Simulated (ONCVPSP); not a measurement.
Run report: Lr, pseudopotential generation

- system: lawrencium (Lr, Z = 103), core [Xe] 4f14, reference valence 5d10 5f14 6s2 6p6 7s2 7p1, valence charge 35.
- method: ONCV potential, revPBE, scalar-relativistic, made with ONCVPSP 4.0.1

**Summary**

- outcome: generated, with a ghost state
- cutoffs needed: 101 Ha and 208 Ha (the cutoffs at which the residual kinetic energy of the hardest occupied pseudo-wave falls to 1 and 0.1 mHa per electron)
- ghost test: GHOST(-) flagged for s at -579.7 eV, p at -233.1 eV, f at -20.5 eV; no localised positive-energy state flagged
- configuration tests: 4 of 4 tests not solved
- rms error of d²Exc/dni dnj: 2.82 mHa without and 2.07 mHa with the model core
- range over which the phases arctan(r R′/R) at the test radius agree within 0.05 rad (a looser test near the poles than one of phase shifts): s: over the whole range computed; p: over the whole range computed; d: over the whole range computed; f: not judged, the stored energies step over a narrow level
- hardware: 1 CPU thread, shared host
- wall time: 4.6 s

**Notes**

The potential has a bound ghost state, so it can't be used as it stands. Warnings of the program, in the generation or the tests: wellstate: negative energy specified for n= 6 l= 2.

**The input**
```
# ATOM AND REFERENCE CONFIGURATION
# atsym  z   nc   nv     iexc    psfile
  Lr 103.00   12    6  -102130      upf
#
#   n    l    f
    1    0    2.00
    2    0    2.00
    2    1    6.00
    3    0    2.00
    3    1    6.00
    3    2   10.00
    4    0    2.00
    4    1    6.00
    4    2   10.00
    4    3   14.00
    5    0    2.00
    5    1    6.00
    5    2   10.00
    5    3   14.00
    6    0    2.00
    6    1    6.00
    7    0    2.00
    7    1    1.00
#
# PSEUDOPOTENTIAL AND OPTIMIZATION
# lmax
    3
#
#   l,   rc,      ep,       ncon, nbas, qcut
    0    2.00    0.00    5    9    6.90
    1    2.25    0.00    4    8    6.40
    2    1.15    0.00    4    9   15.00
    3    1.40    0.00    5   10   10.10
#
# LOCAL POTENTIAL
# lloc, lpopt,  rc(5),   dvloc0
    4    5    0.85    1.00
#
# VANDERBILT-KLEINMAN-BYLANDER PROJECTORs
# l, nproj, debl
    0    2    1.50
    1    2    2.40
    2    2    3.50
    3    1    2.80
#
# MODEL CORE CHARGE
# icmod, fcfact, rcfact
    3    4.75    1.05
#
# LOG DERIVATIVE ANALYSIS
# epsh1, epsh2, depsh
   -7.00    5.00    0.04
#
# OUTPUT GRID
# rlmax, drl
    6.00    0.01
#
# TEST CONFIGURATIONS
# ncnf
    4
# nvcnf
#   n    l    f
    6
    5    2   10.00
    5    3   14.00
    6    0    2.00
    6    1    6.00
    7    0    2.00
    7    1    0.00
#
    6
    5    2   10.00
    5    3   14.00
    6    0    2.00
    6    1    6.00
    7    0    1.00
    7    1    0.00
#
    6
    5    2   10.00
    5    3   14.00
    6    0    2.00
    6    1    6.00
    7    0    0.00
    7    1    0.00
#
    7
    5    2   10.00
    5    3   13.00
    6    0    2.00
    6    1    6.00
    7    0    2.00
    7    1    1.00
    6    2    1.00
#
```

Run as:
```bash
oncvpsp.x < Lr.dat > Lr.out
```

**Output (extracts)**
```
ONCVPSP  (Optimized Norm-Conservinng Vanderbilt PSeudopotential)
scalar-relativistic version 4.0.1

#   n    l    f        energy (Ha)
    1    0    2.00    -5.6725102E+03
    2    0    2.00    -1.1099588E+03
    2    1    6.00    -8.7569218E+02
    3    0    2.00    -2.8995729E+02
    3    1    6.00    -2.2664293E+02
    3    2   10.00    -1.8187802E+02
    4    0    2.00    -7.8594072E+01
    4    1    6.00    -5.8060765E+01
    4    2   10.00    -4.0995834E+01
    4    3   14.00    -2.4075892E+01
    5    0    2.00    -1.8456571E+01
    5    1    6.00    -1.1828016E+01
    5    2   10.00    -5.9015292E+00
    5    3   14.00    -5.2592495E-01
    6    0    2.00    -2.7075630E+00
    6    1    6.00    -1.1878655E+00
    7    0    2.00    -2.3882598E-01
    7    1    1.00    -6.8586241E-02

Reference configufation results
  iterations    36
  all-electron total energy (Ha)   -3.75499641D+04

Begin loop to  construct optimized pseudo wave functions
and semi-local pseudopoentials for all angular momenta

Calculating optimized projector #   1

 for l=   0

    Fraction of norm inside rc  0.973276
    Optimizing pswf for qcut=   6.90 a_B^-1,  ecut=  23.82 Ha
    Residual kinetic energy error=  5.52D-06 Ha

    Energy error per electron        Cutoff
         Ha          eV             Ha
         0.01000     0.27211       13.90
         0.00100     0.02721       17.72
         0.00010     0.00272       20.51
         0.00001     0.00027       23.47

Calculating optimized projector #   2

 for l=   0

    Fraction of norm inside rc  0.090443
    Optimizing pswf for qcut=   6.90 a_B^-1,  ecut=  23.82 Ha
    Residual kinetic energy error=  3.43D-06 Ha

    Energy error per electron        Cutoff
         Ha          eV             Ha
         0.01000     0.27211       11.26
         0.00100     0.02721       16.17
         0.00010     0.00272       19.67
         0.00001     0.00027       22.69

Calculating optimized projector #   1

 for l=   1

    Fraction of norm inside rc  0.916702
    Optimizing pswf for qcut=   6.40 a_B^-1,  ecut=  20.49 Ha
    Residual kinetic energy error=  2.24D-07 Ha

    Energy error per electron        Cutoff
         Ha          eV             Ha
         0.01000     0.27211        5.52
         0.00100     0.02721        9.30
         0.00010     0.00272       14.54
         0.00001     0.00027       17.07

Calculating optimized projector #   2

 for l=   1

    Fraction of norm inside rc  0.029778
    Optimizing pswf for qcut=   6.40 a_B^-1,  ecut=  20.49 Ha
    Residual kinetic energy error=  1.48D-07 Ha

    Energy error per electron        Cutoff
         Ha          eV             Ha
         0.01000     0.27211        3.74
         0.00100     0.02721        5.71
         0.00010     0.00272       12.38
         0.00001     0.00027       15.94

WARNING wellstate: negative energy specified for n= 6 l=  2
WARNING scattering state with energy  0.25000000
WARNING will be used for the first projector

   Wellstate for l =  2  n =  7
     eigenvalue =   0.2500
     asymptotic potential =   0.7500
     half-point radius =  8.4062

Calculating optimized projector #   1

 for l=   2

    Fraction of norm inside rc  0.954276
    Optimizing pswf for qcut=  14.98 a_B^-1,  ecut= 112.26 Ha
    Residual kinetic energy error=  2.56D-08 Ha

    Energy error per electron        Cutoff
         Ha          eV             Ha
         0.01000     0.27211       59.96
         0.00100     0.02721       72.69
         0.00010     0.00272       83.52
         0.00001     0.00027       92.88

Calculating optimized projector #   2

 for l=   2

    Fraction of norm inside rc  0.015815
    Optimizing pswf for qcut=  14.98 a_B^-1,  ecut= 112.26 Ha
    Residual kinetic energy error=  2.71D-09 Ha

    Energy error per electron        Cutoff
         Ha          eV             Ha
         0.01000     0.27211       39.97
         0.00100     0.02721       54.97
         0.00010     0.00272       67.85
         0.00001     0.00027       78.49

Calculating optimized projector #   1

 for l=   3

    Fraction of norm inside rc  0.847338
    Optimizing pswf for qcut=  10.09 a_B^-1,  ecut=  50.91 Ha
    Residual kinetic energy error=  3.44D-03 Ha

    Energy error per electron        Cutoff
         Ha          eV             Ha
         0.01000     0.27211       46.99
         0.00100     0.02721      100.77
         0.00010     0.00272      208.37
         0.00001     0.00027      228.87

Construct Vanderbilt / Kleinmman-Bylander projectors

B matrix Hermiticity error, ll=   0
   1   2    3.5921E-04

  Orthonormal projector coefficients  2.4012E+01  1.8524E+00

B matrix Hermiticity error, ll=   1
   1   2    7.5377E-05

  Orthonormal projector coefficients  1.6620E+01  8.9092E-01

B matrix Hermiticity error, ll=   2
   1   2   -1.0285E-03

  Orthonormal projector coefficients  1.0740E+01  1.5498E+00

Model core correction analysis
  based on d2Exc/dn_idn_j

d2excae - all-electron derivatives

   -2.566641D-02   -1.714367D-02   -8.066014D-03   -3.720156D-03
   -6.377700D-04   -2.040109D-04
   -1.714371D-02   -1.637719D-02   -1.451700D-02   -1.011401D-02
   -1.527743D-03   -4.197922D-04
   -8.065954D-03   -1.451687D-02   -2.212784D-02   -1.726526D-02
   -1.271272D-03   -5.965568D-04
   -3.720132D-03   -1.011384D-02   -1.726516D-02   -2.099424D-02
   -3.951899D-03   -5.894313D-04
   -6.377688D-04   -1.527516D-03   -1.270965D-03   -3.950975D-03
   -2.735602D-02   -1.609126D-02
   -2.040110D-04   -4.197064D-04   -5.965439D-04   -5.891079D-04
   -1.608055D-02   -2.584766D-02

d2excps - pseudofunction derivatives with no core correction

   -3.844476D-02   -1.989662D-02   -1.317052D-02   -6.118370D-03
   -1.093534D-03   -3.435011D-04
   -1.989673D-02   -1.989213D-02   -1.709463D-02   -1.213252D-02
   -1.701720D-03   -5.219742D-04
   -1.317061D-02   -1.709457D-02   -1.966464D-02   -1.642416D-02
   -1.105478D-03   -5.328311D-04
   -6.118400D-03   -1.213239D-02   -1.642408D-02   -1.938750D-02
   -3.993963D-03   -5.256145D-04
   -1.093545D-03   -1.701493D-03   -1.105167D-03   -3.993039D-03
   -2.735326D-02   -1.609147D-02
   -3.435041D-04   -5.218894D-04   -5.328151D-04   -5.252887D-04
   -1.608076D-02   -2.584411D-02

rms 2nd derivative error    2.821187E-03

rmatch, rhocmatch    0.5652   86.3688

Teter function model core charge with specified parameters

d2excps - pseudofunction derivatives with core correction

   -3.332862D-02   -1.913709D-02   -1.224080D-02   -5.843791D-03
   -1.003720D-03   -3.263947D-04
   -1.913718D-02   -1.984750D-02   -1.703543D-02   -1.212075D-02
   -1.694634D-03   -5.211039D-04
   -1.224085D-02   -1.703537D-02   -1.958179D-02   -1.639294D-02
   -1.095976D-03   -5.308037D-04
   -5.843807D-03   -1.212063D-02   -1.639285D-02   -1.938083D-02
   -3.990678D-03   -5.251603D-04
   -1.003726D-03   -1.694408D-03   -1.095662D-03   -3.989753D-03
   -2.735222D-02   -1.609126D-02
   -3.263969D-04   -5.210193D-04   -5.307877D-04   -5.248345D-04
   -1.608055D-02   -2.584408D-02

rms 2nd derivative error    2.070835E-03

Pseudoatom total energy -558.317239

Diagnostic tests using Vanderbilt-Kleinman-Bylander pseudopotentials
  1 or more projectors used as specified by nproj input data

   l    rcore       rmatch      e in        delta e   norm test  slope test

   0   2.0089406   2.0699364  -2.7075630   0.0000031   1.0002341   1.0002192
   0   2.0089406   2.0699364  -0.2388260   0.0000023   1.0000346   1.0000271

   1   2.2507576   2.3190955  -1.1878655   0.0000003   1.0001405   1.0001425
   1   2.2507576   2.3190955  -0.0685862   0.0000012   1.0000304   1.0000257

   2   1.1517412   1.1867105  -5.9015292   0.0000682   1.0005197   1.0005468
   2   1.1517412   1.1867105   0.2500000   0.0003167   1.0007065   1.0007065

   3   1.4030988   1.4456999  -0.5259249  -0.0000017   0.9999988   1.0000084

 Testing for bound ghosts
   n   l    E NL Schr. Eq   E Basis Diag.   E Cutoff

       0                      -21.303983     87.14  WARNING - GHOST(-)
   1   0       -2.707560       -2.707556     87.14
   2   0       -0.238824       -0.217748     87.14

       1                       -8.566226     60.07  WARNING - GHOST(-)
   2   1       -1.187865       -1.187853     60.07
   3   1       -0.068585       -0.011343     60.07

   3   2       -5.901461       -5.901460    336.22

       3                       -0.753769    251.08  WARNING - GHOST(-)
   4   3       -0.525927       -0.525360    251.08

 Testing for highly-localized positive-energy ghosts
       l    <radius>/rc     E Basis Diag.   E Cutoff

Test configuration 0

   n   l     f        eae           eps        diff
   1   0  2.0000-5672.51021314
   2   0  2.0000-1109.95884458
   2   1  6.0000 -875.69218279
   3   0  2.0000 -289.95728877
   3   1  6.0000 -226.64292676
   3   2 10.0000 -181.87802205
   4   0  2.0000  -78.59407161
   4   1  6.0000  -58.06076475
   4   2 10.0000  -40.99583378
   4   3 14.0000  -24.07589186
   5   0  2.0000  -18.45657111
   5   1  6.0000  -11.82801588
   5   2 10.0000   -5.90152919   -5.90146095    6.82D-05
   5   3 14.0000   -0.52592495   -0.52592663   -1.68D-06
   6   0  2.0000   -2.70756301   -2.70755989    3.12D-06
   6   1  6.0000   -1.18786553   -1.18786526    2.71D-07
   7   0  2.0000   -0.23882598   -0.23882368    2.30D-06
   7   1  1.0000   -0.06858624   -0.06858503    1.21D-06

    Total energies and differences
      AE_ref= -3.75499641D+04  AE_tst= -3.75499641D+04  dif=  0.00D+00
      PS_ref= -5.58317239D+02  PS_tst= -5.58317239D+02  dif= -2.49D-11
      PSP excitation error=  2.49D-11

Test configuration 1

psatom: WARNING lschvkbb convergence error n,l,iter=   4   3  17
ea(ii),et,emin,emax -5.408774E-01 -5.949652E-01 -5.949652E-01 -5.949652E-01
run_config: WARNING for fully non-local PS atom, stg. 1
 WARNING no output for configuration 2

Test configuration 2

psatom: WARNING lschvkbb convergence error n,l,iter=   4   3  14
ea(ii),et,emin,emax -6.249616E-01 -6.874577E-01 -6.874577E-01 -6.874577E-01
run_config: WARNING for fully non-local PS atom, stg. 1
 WARNING no output for configuration 3

Test configuration 3

psatom: WARNING lschvkbb convergence error n,l,iter=   3   1   4
ea(ii),et,emin,emax -7.397054E-02 -8.136759E-02 -8.136759E-02 -8.136759E-02
run_config: WARNING for fully non-local PS atom, stg. 1
 WARNING no output for configuration 4

Test configuration 4

psatom: WARNING lschvkbb convergence error n,l,iter=   4   3  10
ea(ii),et,emin,emax -5.992166E-01 -6.591382E-01 -6.591382E-01 -6.591382E-01
run_config: WARNING for fully non-local PS atom, stg. 1
 WARNING no output for configuration 5
```

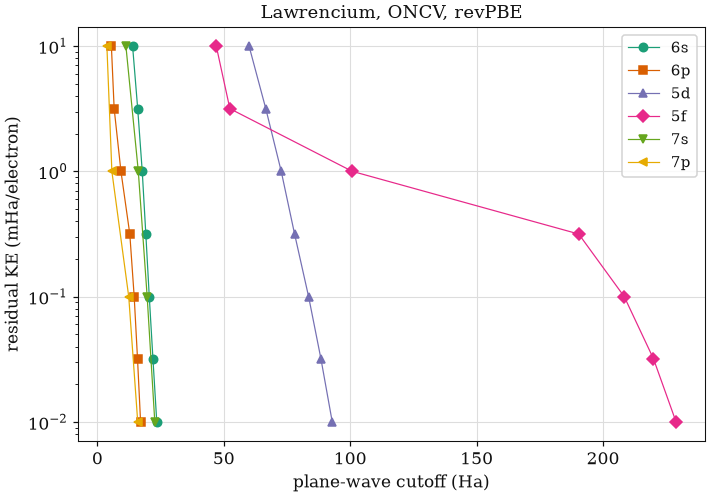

*Residual kinetic energy of the pseudo-waves (the first of each channel, and further valence shells) beyond the plane-wave cutoff, as the generator prints it.*

- Hardest wave at 1 mHa per electron: 5f, with rc = 1.40 bohr and qcut = 10.1 1/bohr. The optimisation minimises, but can't always remove, the kinetic energy above qcut²/2 = 51.0 Ha, and a larger rc would as a rule soften the wave at some cost in transferability.
- Cutoffs for the occupied states: 101 Ha for 1 mHa and 208 Ha for 0.1 mHa per electron. The first is set by 5f.
- Cutoffs for 1 mHa per electron: 5f: 101 Ha; 5d: 73 Ha; 6s: 18 Ha; 7s: 16 Ha; 6p: 9.3 Ha; 7p: 5.7 Ha. The potential isn't sound: its ghost test gives GHOST(-) flagged for s at -579.7 eV, p at -233.1 eV, f at -20.5 eV; no localised positive-energy state flagged.

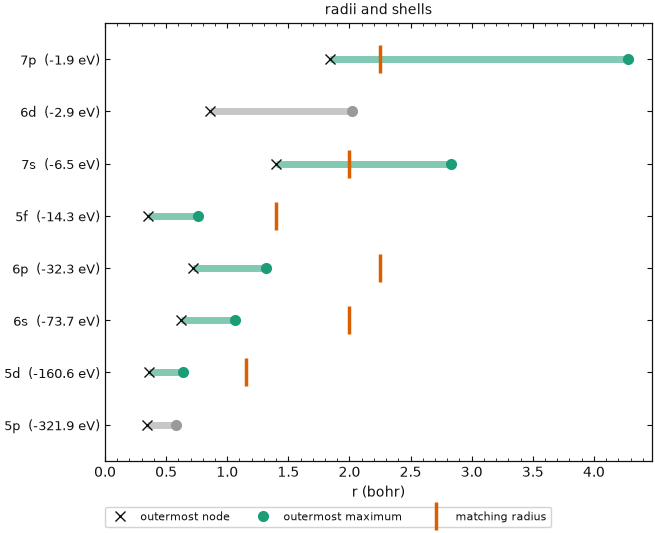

*Outer shells of the all-electron reference atom: each bar runs from the outermost node (or the nucleus) to the outermost maximum of u(r); the tick is the radius chosen for the pseudo-wave. Shells without a tick have no pseudo-wave of their own. Levels, nodes and maxima are from ld1.x, scalar-relativistic.*

- Radii against the shells: 5d: 1.15 bohr, outside the maximum; 6s: 2.00 bohr, outside the maximum; 6p: 2.25 bohr, outside the maximum; 5f: 1.40 bohr, outside the maximum; 7s: 2.00 bohr, between node and maximum; 7p: 2.25 bohr, between node and maximum.

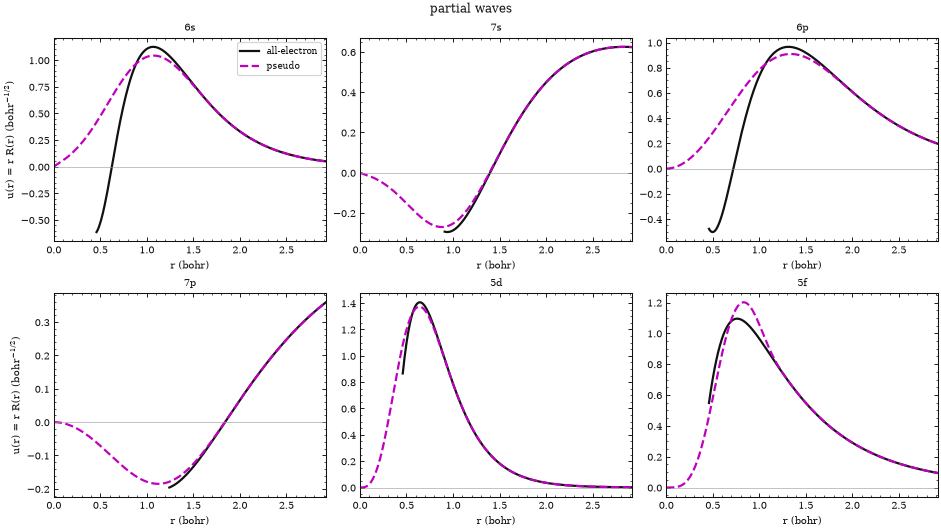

*All-electron valence functions (solid) with their pseudo partners (dashed). The innermost oscillations of some all-electron curves aren't drawn. Reference configuration 5d10 5f14 6s2 6p6 7s2 7p1.*

- Matching radii: 6s at 2.00 bohr; 7s at 2.00 bohr; 6p at 2.25 bohr; 7p at 2.25 bohr; 5d at 1.15 bohr; 5f at 1.40 bohr. The curves merge smoothly, so the plot gives these only roughly.
- Nodes of the pseudo-waves: 6s has no node; 7s has a node at about 1.4 bohr; 6p has no node; 7p has a node at about 1.8 bohr; 5d has no node; 5f has no node. A node in 7s and 7p is expected, since a lower shell of the same l is also in the valence and the two must stay orthogonal.
- Cutoffs needed: 101 Ha (loose) and 208 Ha (tight), as the cutoffs at which the residual kinetic energy of the hardest occupied pseudo-wave falls to 1 and 0.1 mHa per electron.
